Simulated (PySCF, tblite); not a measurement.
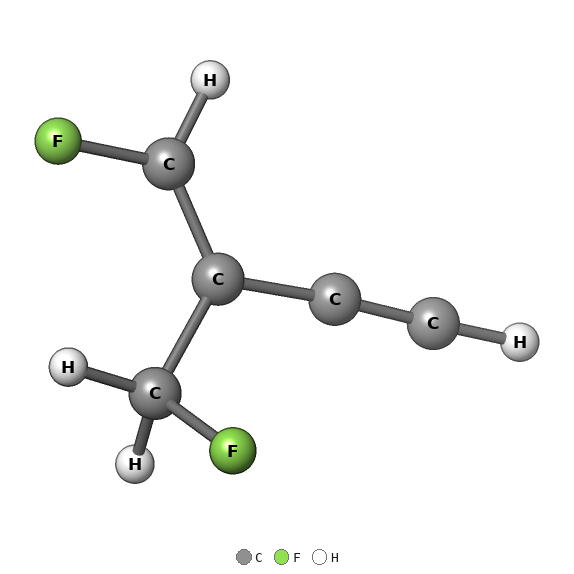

A ball-and-stick model of a molecule. Every bond is drawn as one stick, whatever its order.

The computed structure is the end point of a GFN2-xTB optimisation. A GFN2-xTB frequency run at this geometry shows a minimum.

> What is the molecular formula?

C₅H₄F₂, 11 atoms: 5 carbon, 4 hydrogen and 2 fluorine.

> How many bonds of each kind are drawn?

4 C–C, 4 C–H, 2 C–F.

The parts below concern this one geometry. Atoms keep their numbers from picture to picture.

**Shape**

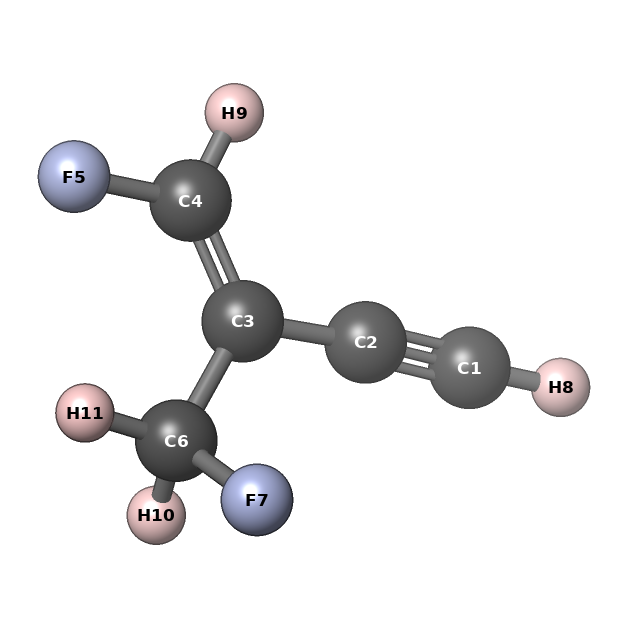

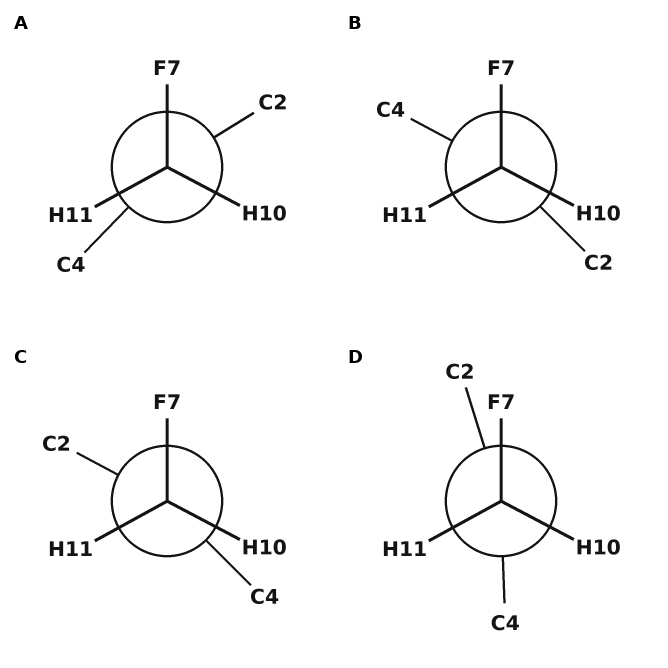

Atoms fade into the background with distance from the viewer. Bonds that would overlap in a projection are set slightly apart. A GFN2-xTB frequency run at this geometry shows a minimum.

> Which Newman projection shows the view along C6–C3, with C6 in front?

A. The torsion angle F7–C6–C3–C4 is −122°, anticlinal.

**Charges**

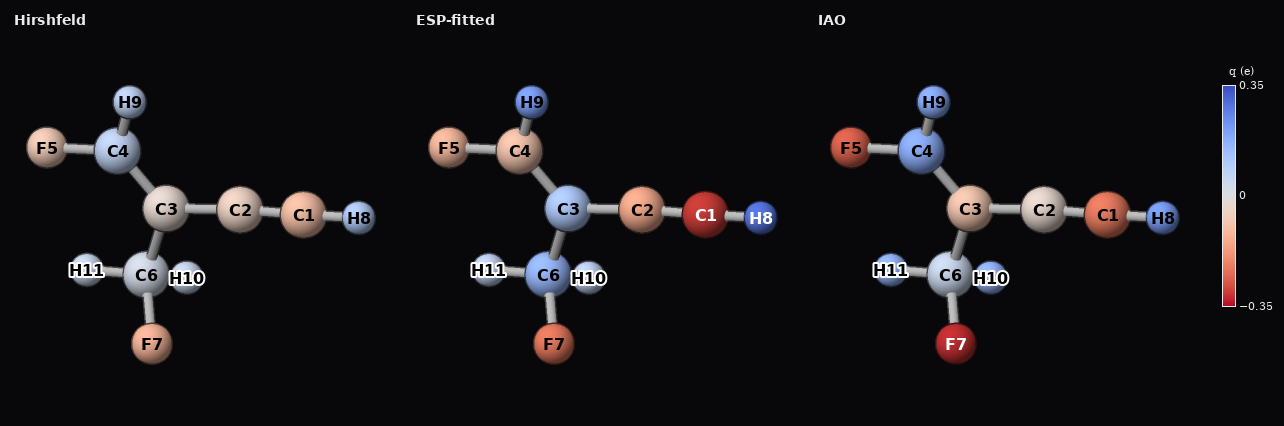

Atomic charges of one calculation by 3 schemes, on one colour scale. A GFN2-xTB frequency run at this geometry shows a minimum. Computed with PBE0/pcSseg-1 (PySCF 2.14.0).

> On which atom do the schemes disagree most?

On C4 (from −0.09 to 0.17 e).

List the charges (e), one line for each set of equivalent atoms.

```tsv
atom	Hirshfeld	ESP-fitted	IAO
C1	−0.10	−0.31	−0.22
C2	−0.05	−0.14	−0.03
C3	−0.02	0.10	−0.08
C4	0.07	−0.09	0.17
F5	−0.07	−0.11	−0.26
C6	0.03	0.15	0.04
F7	−0.12	−0.22	−0.32
H8	0.10	0.28	0.21
H9	0.07	0.20	0.17
H10	0.05	0.07	0.15
H11	0.05	0.07	0.16
```

**Dipole moment**

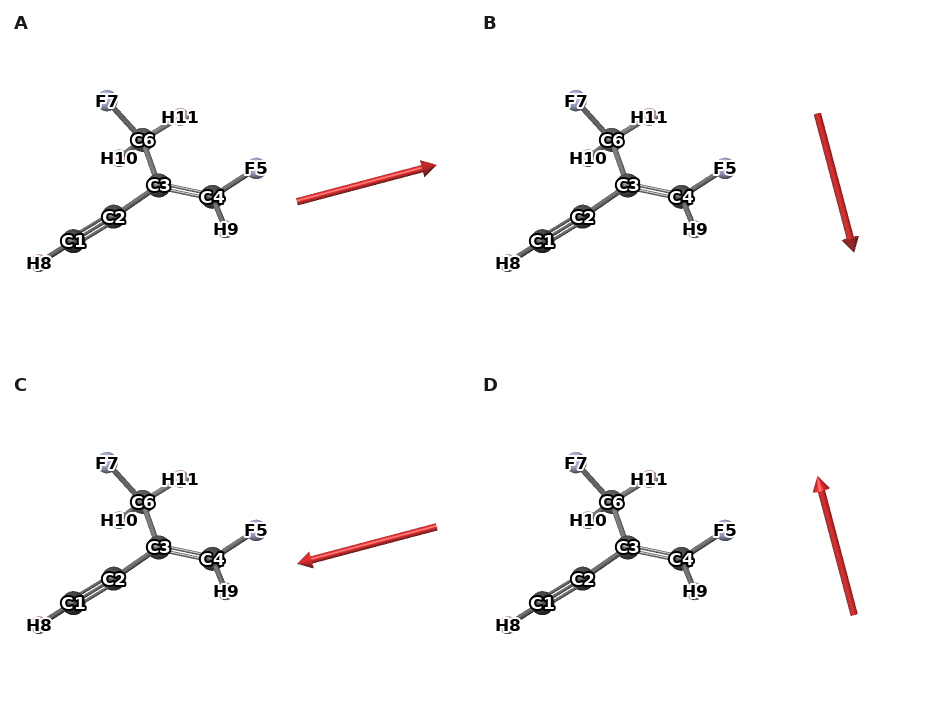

The same molecule four times, each with an arrow. A GFN2-xTB frequency run at this geometry shows a minimum. Method: PBE0/pcSseg-1, gas phase (PySCF 2.14.0).

> Which arrow points along the dipole moment, from the negative to the positive end?

B. The dipole moment is 1.85 D; it points from the side of F7 to the side of H9 (the outermost atoms at the two ends).

**Spin–spin coupling**

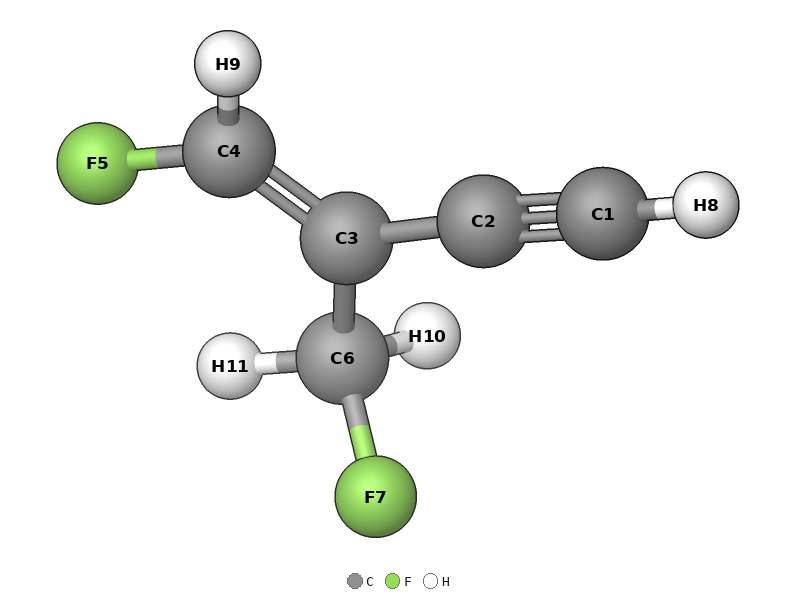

A GFN2-xTB frequency run at this geometry shows a minimum. Level of theory: B3LYP/pcJ-1 indirect spin-spin coupling, non-relativistic, gas phase (PySCF 2.14.0). Isotopes: 13C, 19F, 1H.

Give the spin–spin coupling constants of these pairs, with the number of bonds between them: C4/F5, C6/F7, C3/F7, F5/H9, F7/H10, F7/H11, C2/F5, C2/F7, C4/F7, F5/C6.

| pair | bonds apart | J (Hz) |
| --- | --- | --- |
| C4, F5 | 1 | −351.2 |
| C6, F7 | 1 | −231.3 |
| C3, F7 | 2 | 15.7 |
| F5, H9 | 2 | 88.1 |
| F7, H10 | 2 | 52.8 |
| F7, H11 | 2 | 52.4 |
| C2, F5 | 3 | 7.8 |
| C2, F7 | 3 | 2.8 |
| C4, F7 | 3 | 5.4 |
| F5, C6 | 3 | 4.7 |

Density functionals are unreliable for couplings to fluorine, so those rows may be far off.

**NMR shielding**

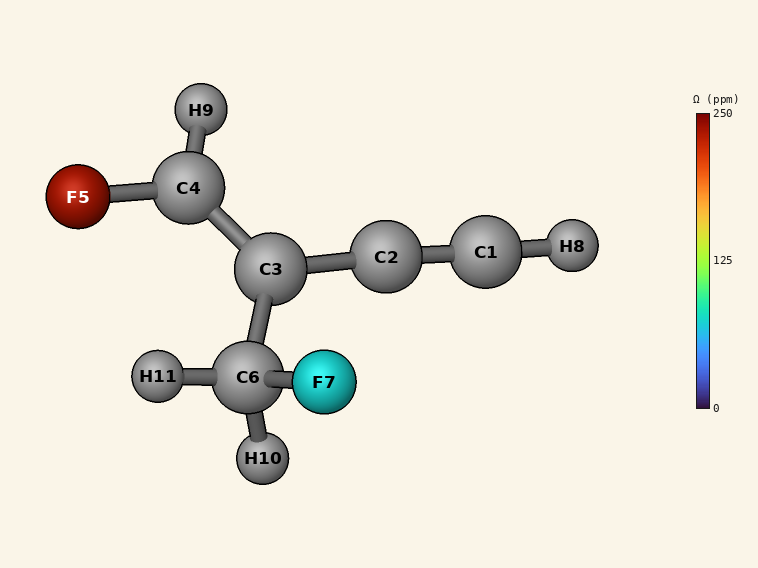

The F atoms are coloured by the span of their shielding tensor. A GFN2-xTB frequency run at this geometry shows a minimum. Level of theory: GIAO PBE0/pcSseg-1 NMR shielding, non-relativistic, gas phase (PySCF 2.14.0). Principal shieldings σ11 ≤ σ22 ≤ σ33, span Ω = σ33 − σ11, skew κ = 3(σiso − σ22)/Ω.

> Which F atom has the most anisotropic shielding?

F5, with a span of 235 ppm.

Give the shielding tensors of the F atoms.

```tsv
atom	σ11	σ22	σ33	σiso	Ω	κ
F5	181.2	237.9	416.3	278.5	235.1	0.52
F7	383.4	410.8	457.1	417.1	73.6	0.26
```

Shieldings and span in ppm.

Wall times with 11 atoms in the input: PBE0/pcSseg-1 NMR shielding in PySCF, 30 s; B3LYP/pcJ-1 indirect spin-spin coupling in PySCF, 67 s. They ran on one thread of Arm Neoverse N1. Each time covers all that its run computed. The hosts were shared, so the times are rough.
